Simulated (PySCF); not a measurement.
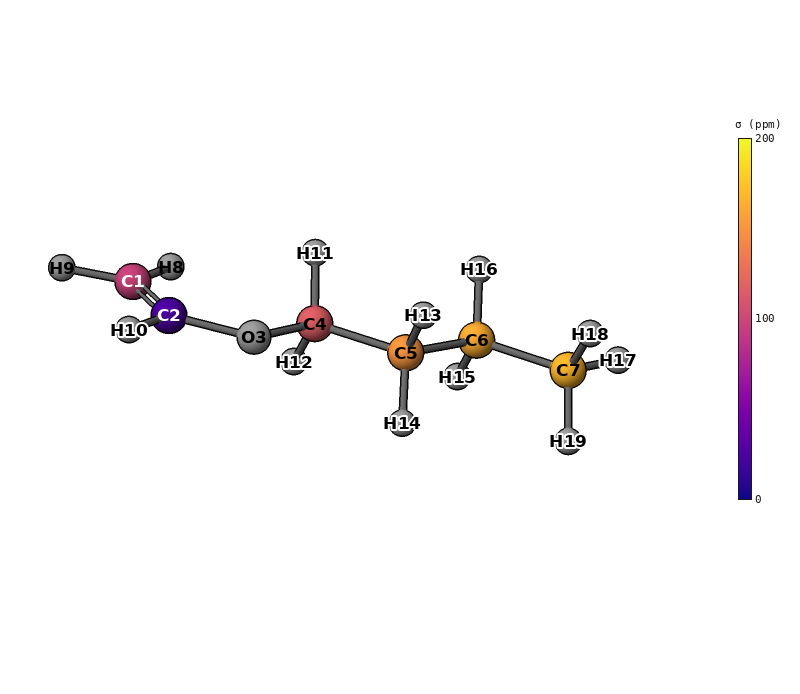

Atoms are coloured by their isotropic NMR shieldings (C only, the others grey). The computed structure is the end point of a PBE0-D3(BJ)/def2-SVP optimisation. No frequency run is at hand to confirm it as a minimum. Method: GIAO PBE0/pcSseg-1 NMR shielding, non-relativistic, gas phase (PySCF 2.14.0).

Question: Which C atom is the most shielded (lowest chemical shift)?

Answer: C7 (168.1 ppm).

Question: Which C atom is the least shielded (highest chemical shift)?

Answer: C2 (25.3 ppm).

Question: How wide is the range of C shifts?

Answer: 142.8 ppm.

Give the isotropic NMR shieldings of the C atoms atom by atom.

| atom | σ (ppm) |
| --- | --- |
| C1 | 97.4 |
| C2 | 25.3 |
| C4 | 116.6 |
| C5 | 150.2 |
| C6 | 163.0 |
| C7 | 168.1 |

Time and hardware: the PBE0/pcSseg-1 NMR shielding run behind this (19 atoms in its input) took 21 s of wall time on one thread (processor not recorded).
